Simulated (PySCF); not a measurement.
```xyz
8
charge 0, multiplicity 1
N     3.1347   -0.5698   -0.3761
C     2.0107   -0.3597   -0.4595
C     0.6468   -0.0809   -0.3029
N    -0.3341   -0.8812    0.2092
C    -1.3956   -0.0734    0.1935
Cl   -2.9841   -0.5931    0.6504
N    -1.1642    1.1294   -0.2076
O     0.1240    1.1245   -0.6045
```

Geometry: a frame of a GFN2-xTB molecular-dynamics simulation, not a minimum.

Work out the structure from the coordinates.

The molecule is C₃ClN₃O. Its SMILES string is `N#Cc1nc(Cl)no1`. Independent rings (smallest set): 1 of 5 members, 1 of them aromatic. Among its groups: nitrile, C–Cl bond. Coordination, clear cases only: 2 C trigonal planar; 2 N bent; 1 O bent.

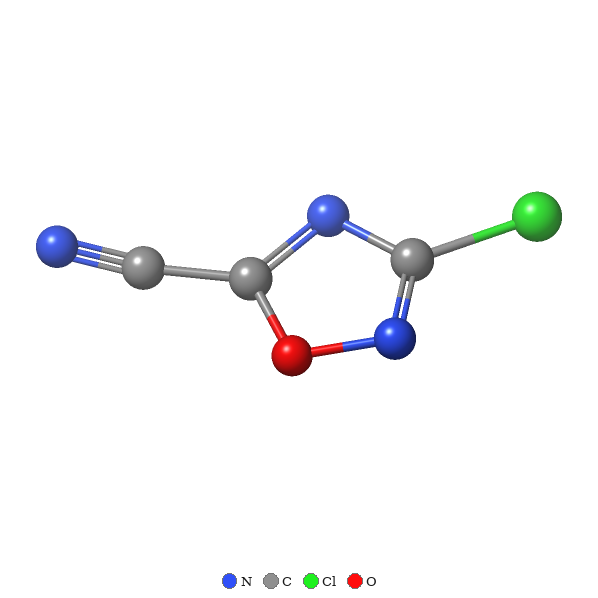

Time and hardware: the PBE0/pcSseg-1 NMR shielding run behind this (8 atoms in its input) took 37 s of wall time on one thread (processor not recorded).
